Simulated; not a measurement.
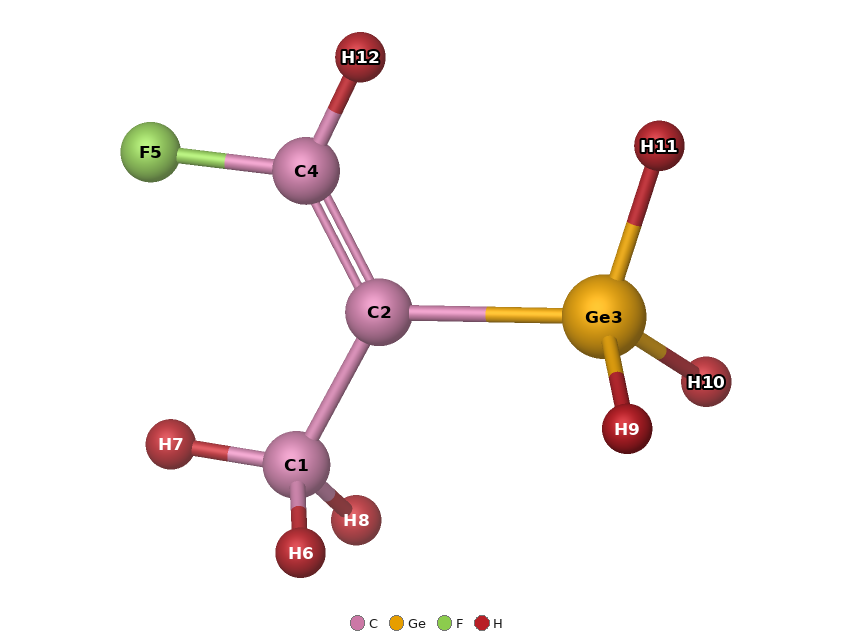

Numbered structure. The computed structure is the end point of a PBE0-D4/def2-TZVP optimisation. No frequency run is at hand to confirm it as a minimum.

> What is the geometry at C1?

C1 has 4 neighbours (C2 at 1.50, H6 at 1.09, H7 at 1.09, H8 at 1.09 Å); the arrangement is tetrahedral.

> Describe the coordination of atom 2.

C2 has 3 neighbours (C1 at 1.50, Ge3 at 1.94, C4 at 1.32 Å); the arrangement is trigonal planar.

> What is the geometry at C4?

C4 has 3 neighbours (C2 at 1.32, F5 at 1.34, H12 at 1.08 Å); the arrangement is trigonal planar.

> What is the geometry at Ge3?

Ge3 has 4 neighbours (C2 at 1.94, H9 at 1.54, H10 at 1.54, H11 at 1.54 Å); the arrangement is tetrahedral.

> What is the dihedral angle C1–C2–C4–F5?

0° in size, that is syn (eclipsed).

The PBE0-D4/def2-TZVP relaxation behind this (12 atoms in its input) took 83 s of wall time on 4 threads of Arm Neoverse V1. The host was shared with other jobs. The program was a development build.
